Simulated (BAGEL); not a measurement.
**singlet [GeHF2]− at 6 levels**

Aim: a comparison of 6 runs (HF/STO-3G, B3LYP/6-31G*, B3LYP/aug-cc-pVDZ, PBE0/aug-cc-pVDZ, RI-MP2/aug-cc-pVDZ, FCI/STO-3G) of singlet [GeHF2]−. 

The calculation is run with BAGEL 1.2.2.

3 further runs of the same task are left out: 3 set aside as unsound or not needed.

### Step 1. The molecule

[GeHF2]−: 4 atoms, total charge -1, spin state singlet. As SMILES of the parent species, `[F][GeH][F]`. The coordinates come from a PBE0-D4/def2-TZVP relaxation. That shape belongs to the parent species and isn't relaxed for this state.

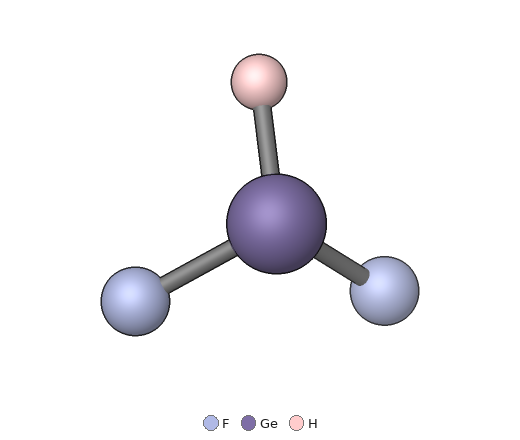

Viewed from a chosen angle; fluorine light blue, germanium purple, hydrogen pink.

### Step 2. The energy at HF/STO-3G (density fitting with qzvpp-jkfit) (run 1)

Contents of input.json:

```json
{ "bagel": [

{
  "title": "molecule",
  "basis": "sto-3g",
  "df_basis": "qzvpp-jkfit",
  "angstrom": true,
  "geometry": [
    { "atom": "F", "xyz": [      -0.250300,      -0.050400,       1.551900 ] },
    { "atom": "Ge", "xyz": [       0.499400,      -0.086500,      -0.009500 ] },
    { "atom": "F", "xyz": [      -0.446800,      -1.234800,      -0.896800 ] },
    { "atom": "H", "xyz": [       0.253200,       1.311400,      -0.665800 ] }
  ]
},

{
  "title": "hf",
  "charge": -1
},

{
  "title": "print",
  "file": "orbitals.molden",
  "orbitals": true
}

]}
```

Command:

```console
$ BAGEL_NUM_THREADS=1 BAGEL input.json > input.out
```

Log:

```text
* using 1 threads per process

  ===============================================================
  ===============================================================

  *** Geometry ***

  { "atom" : "F", "xyz" : [     -0.472998,     -0.095242,      2.932666 ] },
  { "atom" : "Ge", "xyz" : [      0.943729,     -0.163461,     -0.017952 ] },
  { "atom" : "F", "xyz" : [     -0.844330,     -2.333434,     -1.694706 ] },
  { "atom" : "H", "xyz" : [      0.478479,      2.478187,     -1.258180 ] },

  Number of auxiliary basis functions:      438

  Since a DF basis is specified, we compute 2- and 3-index integrals:
    o Being stored without compression. Storage requirement is 0.003 GB

  Number of basis functions:       29
  Number of electrons      :       51

    * METHOD: MOLECULE                             0.13

  *** RHF ***

  === Nuclear Repulsion ===
   206.0820727809

      * DIIS with orbital gradients will be used.

  === RHF iteration (sto-3g) ===
      0      -2248.16226598          0.01250088           0.02
      1      -2248.22733581          0.00239212           0.02
      2      -2248.23109946          0.00095782           0.02
      3      -2248.23191221          0.00007738           0.02
      4      -2248.23191606          0.00001910           0.02
      5      -2248.23191633          0.00000397           0.02
      6      -2248.23191634          0.00000084           0.02
      7      -2248.23191634          0.00000015           0.02
      8      -2248.23191634          0.00000004           0.02
      9      -2248.23191634          0.00000001           0.02
    * SCF iteration converged.

    * Permanent dipole moment:
           (    0.396048,    -0.032488,    -0.015987) a.u.

    * METHOD: HF                                   0.27

    * METHOD: PRINT                                0.00

  ===============================================================
```

Run time: 0.52 s. Hardware: 1 thread of Arm Neoverse V1, shared host; peak memory 0.081 GiB.

### Step 3. A single-point energy at B3LYP/6-31G(d) (density fitting with qzvpp-jkfit, spherical functions) (run 2)

Contents of input.json:

```json
{ "bagel": [

{
  "title": "molecule",
  "basis": "6-31gs.json",
  "df_basis": "qzvpp-jkfit",
  "angstrom": "true",
  "geometry": [
    { "atom": "F", "xyz": [   -0.250300,   -0.050400,    1.551900 ] },
    { "atom": "Ge", "xyz": [    0.499400,   -0.086500,   -0.009500 ] },
    { "atom": "F", "xyz": [   -0.446800,   -1.234800,   -0.896800 ] },
    { "atom": "H", "xyz": [    0.253200,    1.311400,   -0.665800 ] }
  ]
},
{
  "title": "ks",
  "xc_func": "b3lyp",
  "charge": -1
},
{
  "title": "print",
  "file": "orbitals.molden",
  "orbitals": "true"
}

]}
```

The basis set 6-31G* is read from a file made from the Basis Set Exchange's data (not shown).

Command:

```console
$ BAGEL_NUM_THREADS=1 BAGEL input.json > input.out
```

Log:

```text
* using 1 threads per process

  ===============================================================
  ===============================================================

  *** Geometry ***

  { "atom" : "F", "xyz" : [     -0.472998,     -0.095242,      2.932666 ] },
  { "atom" : "Ge", "xyz" : [      0.943729,     -0.163461,     -0.017952 ] },
  { "atom" : "F", "xyz" : [     -0.844330,     -2.333434,     -1.694706 ] },
  { "atom" : "H", "xyz" : [      0.478479,      2.478187,     -1.258180 ] },

  Number of auxiliary basis functions:      438

  Since a DF basis is specified, we compute 2- and 3-index integrals:
    o Being stored without compression. Storage requirement is 0.013 GB

  Number of basis functions:       62
  Number of electrons      :       51

    * METHOD: MOLECULE                             0.18

  *** Kohn-Sham DFT ***

    * Removing 5315 points whose weight is below 1.00e-10
    * Grid points: 54309

  === Nuclear Repulsion ===
   206.0820727809

       - DIIS with orbital gradients will be used.

  === KS iteration (b3lyp / 6-31gs.json) ===
      0      -2189.44868335          0.14521892           0.17
      1      -2001.83340466          0.31939025           0.15
      2      -2169.23058375          0.13670809           0.14
      3      -2165.03917371          0.36452958           0.14
      4      -2172.43609405          0.29900659           0.14
      5      -2180.03346152          0.26112847           0.14
      6      -2179.50858725          0.26062642           0.14
      7      -2171.27828823          0.31770808           0.14
      8      -2175.98664414          0.19451048           0.14
      9      -2271.71429124          0.09672869           0.14
     10      -2272.53936712          0.19287502           0.14
     11      -2275.31449430          0.11305596           0.14
     12      -2276.91084969          0.03409029           0.14
     13      -2277.10722338          0.00441570           0.14
     14      -2277.11299568          0.00136651           0.15
     15      -2277.11333111          0.00079607           0.14
     16      -2277.11350799          0.00006794           0.14
     17      -2277.11350894          0.00004967           0.14
     18      -2277.11350965          0.00000591           0.15
     19      -2277.11350966          0.00000161           0.14
     20      -2277.11350966          0.00000073           0.14
     21      -2277.11350966          0.00000023           0.14
     22      -2277.11350966          0.00000007           0.14
     23      -2277.11350966          0.00000002           0.14
     24      -2277.11350966          0.00000000           0.14
    * SCF iteration converged.

    * Permanent dipole moment:
           (    0.405923,    -0.238458,     0.082865) a.u.

    * METHOD: KS                                   3.76

    * METHOD: PRINT                                0.01

  ===============================================================
```

It took 4.2 s on 1 thread of Arm Neoverse V1, shared host; peak memory 0.21 GiB.

Runs 3 to 4 aren't shown in full; the table further down has their settings and results.

### Step 4. The energy at RI-MP2/aug-cc-pVDZ (density fitting with qzvpp-jkfit) (run 5)

Contents of mp2.json:

```json
{ "bagel": [

{
  "title": "molecule",
  "basis": "aug-cc-pvdz.json",
  "df_basis": "qzvpp-jkfit",
  "angstrom": true,
  "geometry": [
    { "atom": "F", "xyz": [   -0.250300,   -0.050400,    1.551900 ] },
    { "atom": "Ge", "xyz": [    0.499400,   -0.086500,   -0.009500 ] },
    { "atom": "F", "xyz": [   -0.446800,   -1.234800,   -0.896800 ] },
    { "atom": "H", "xyz": [    0.253200,    1.311400,   -0.665800 ] }
  ]
},
{ "title": "hf", "charge": -1 },
{ "title": "mp2", "charge": -1, "ncore": 11 }

]}
```

The basis set aug-cc-pVDZ is read from a file made from the Basis Set Exchange's data (not shown).

Command:

```console
$ BAGEL_NUM_THREADS=1 BAGEL mp2.json > mp2.out
```

Log:

```text
* using 1 threads per process

  ===============================================================
  ===============================================================

  *** Geometry ***

  { "atom" : "F", "xyz" : [     -0.472998,     -0.095242,      2.932666 ] },
  { "atom" : "Ge", "xyz" : [      0.943729,     -0.163461,     -0.017952 ] },
  { "atom" : "F", "xyz" : [     -0.844330,     -2.333434,     -1.694706 ] },
  { "atom" : "H", "xyz" : [      0.478479,      2.478187,     -1.258180 ] },

  Number of auxiliary basis functions:      438

  Since a DF basis is specified, we compute 2- and 3-index integrals:
    o Being stored without compression. Storage requirement is 0.029 GB

  Number of basis functions:       91
  Number of electrons      :       51

    * METHOD: MOLECULE                             0.21

  *** RHF ***

  === Nuclear Repulsion ===
   206.0820727809

      * DIIS with orbital gradients will be used.

  === RHF iteration (aug-cc-pvdz.json) ===
      0      -2274.54247359          0.02022892           0.07
      1      -2274.70444164          0.01797799           0.07
      2      -2274.89376422          0.00185068           0.07
      3      -2274.89760402          0.00044738           0.07
      4      -2274.89805476          0.00016228           0.07
      5      -2274.89811039          0.00003210           0.07
      6      -2274.89811254          0.00000851           0.06
      7      -2274.89811270          0.00000278           0.06
      8      -2274.89811271          0.00000085           0.06
      9      -2274.89811272          0.00000041           0.06
     10      -2274.89811272          0.00000012           0.06
     11      -2274.89811272          0.00000005           0.06
     12      -2274.89811272          0.00000002           0.06
     13      -2274.89811272          0.00000001           0.06
    * SCF iteration converged.

    * Permanent dipole moment:
           (    0.508324,    -0.300706,     0.104757) a.u.

    * METHOD: HF                                   1.10

  *** RHF ***

  === Nuclear Repulsion ===
   206.0820727809

      * DIIS with orbital gradients will be used.

  === RHF iteration (aug-cc-pvdz.json) ===
      0      -2274.89811272          0.00000000           0.06
    * SCF iteration converged.

    * Permanent dipole moment:
           (    0.508325,    -0.300706,     0.104757) a.u.

  === DF-MP2 calculation ===

    * freezing 11 orbitals
    * 3-index integral transformation done
    * assembly done

      MP2 correlation energy:   -0.5434049199      0.04

      MP2 total energy:       -2275.4415176358

    * METHOD: MP2                                  0.18

  ===============================================================
```

Run time: 1.6 s. Hardware: 1 thread of Arm Neoverse V1, shared host; peak memory 0.12 GiB.

### Step 5. A single-point energy at FCI/STO-3G (density fitting with qzvpp-jkfit) (run 6)

Contents of fci.json:

```json
{ "bagel" : [

{
  "title" : "molecule",
  "basis" : "sto-3g",
  "df_basis" : "qzvpp-jkfit",
  "angstrom" : true,
  "geometry" : [
    { "atom" : "F", "xyz" : [   -0.250300,   -0.050400,    1.551900 ] },
    { "atom" : "Ge", "xyz" : [    0.499400,   -0.086500,   -0.009500 ] },
    { "atom" : "F", "xyz" : [   -0.446800,   -1.234800,   -0.896800 ] },
    { "atom" : "H", "xyz" : [    0.253200,    1.311400,   -0.665800 ] }
  ]
},
{
  "title" : "hf",
  "charge" : -1
},
{
  "title" : "fci",
  "nstate" : 1,
  "charge" : -1,
  "ncore" : 11
}

]}
```

Command:

```console
$ BAGEL_NUM_THREADS=1 BAGEL fci.json > fci.out
```

Log:

```text
* using 1 threads per process

  ===============================================================
  ===============================================================

  *** Geometry ***

  { "atom" : "F", "xyz" : [     -0.472998,     -0.095242,      2.932666 ] },
  { "atom" : "Ge", "xyz" : [      0.943729,     -0.163461,     -0.017952 ] },
  { "atom" : "F", "xyz" : [     -0.844330,     -2.333434,     -1.694706 ] },
  { "atom" : "H", "xyz" : [      0.478479,      2.478187,     -1.258180 ] },

  Number of auxiliary basis functions:      438

  Since a DF basis is specified, we compute 2- and 3-index integrals:
    o Being stored without compression. Storage requirement is 0.003 GB

  Number of basis functions:       29
  Number of electrons      :       51

    * METHOD: MOLECULE                             0.13

  *** RHF ***

  === Nuclear Repulsion ===
   206.0820727809

      * DIIS with orbital gradients will be used.

  === RHF iteration (sto-3g) ===
      0      -2248.16226598          0.01250088           0.02
      1      -2248.22733581          0.00239212           0.02
      2      -2248.23109946          0.00095782           0.02
[... 6 lines of this table left out ...]
      9      -2248.23191634          0.00000001           0.02
    * SCF iteration converged.

    * Permanent dipole moment:
           (    0.396048,    -0.032488,    -0.015987) a.u.

    * METHOD: HF                                   0.26

  ---------------------------
        FCI calculation
  ---------------------------

  Performs exactly the same way as Knowles & Handy 1984 CPL

  o alpha-beta strings
      length:          1632
  o size of the space
      determinant space:  665856
      spin-adapted space: 197676

  o single displacement lists (alpha)
      length:         48960
  o single displacement lists (beta)
      length:         48960

     guess   0:   closed 111111111111111...   open ..................

  === FCI iteration ===

      0  0     -2248.23191634     3.95e-04      2.69
      1  0     -2248.29423921     1.76e-04      2.68
      2  0     -2248.30249112     8.30e-05      2.68
[... 16 lines of this table left out ...]
     19  0 *   -2248.30432399     5.07e-11      2.63

     * ci vector, state   0, <S^2> = 0.0000
       222222222222222...     0.9697766822
       22222222222222.2..    -0.0579520913
       22222222222222...2    -0.0568311139

    * METHOD: FCI                                 55.27

  ===============================================================
```

It took 56 s on 1 thread of Arm Neoverse V1, shared host; peak memory 2 GiB.

### Step 6. Overview of the runs

```
run                                                                 level  frozen core orbitals  number of roots   energy (Eh)  HOMO energy (eV)  LUMO energy (eV)  HOMO–LUMO gap (eV)  wall time
  1                          HF/STO-3G (density fitting with qzvpp-jkfit)                     –                –  -2248.231916              3.74             21.06               17.32     0.52 s
  2  B3LYP/6-31G* (density fitting with qzvpp-jkfit, spherical functions)                     –                –  -2277.113510              1.22              6.25                5.02      4.2 s
  3                  B3LYP/aug-cc-pVDZ (density fitting with qzvpp-jkfit)                     –                –  -2277.433700              0.34              3.59                3.25      5.1 s
  4                   PBE0/aug-cc-pVDZ (density fitting with qzvpp-jkfit)                     –                –  -2276.929787              0.25              3.77                3.52      4.5 s
  5                 RI-MP2/aug-cc-pVDZ (density fitting with qzvpp-jkfit)                    11                –  -2275.441518                 –                 –                   –      1.6 s
  6                         FCI/STO-3G (density fitting with qzvpp-jkfit)                    11                1  -2248.304324                 –                 –                   –       56 s
```

### Step 7. Results

| quantity | value |
| --- | --- |
| run 6: total energy | -2248.30432 Eh |

**Reading.** Against full CI in this basis: HF +72.4 mEh. Over runs 1, 2, 3, 4 the HOMO–LUMO gap runs from 3.25 eV (B3LYP/aug-cc-pVDZ) to 17.32 eV (HF/STO-3G). The two ends differ in method and basis. The empty levels of an anion lie above zero and hang on the basis. Totals of different functionals can't be ranked against each other. In runs 1, 2, 3, 4 the HOMO lies above zero, so the outermost electron may be held by the basis alone. In runs 1, 6 the basis is minimal, so the values are rough. All runs together took 72 s, the longest 56 s.
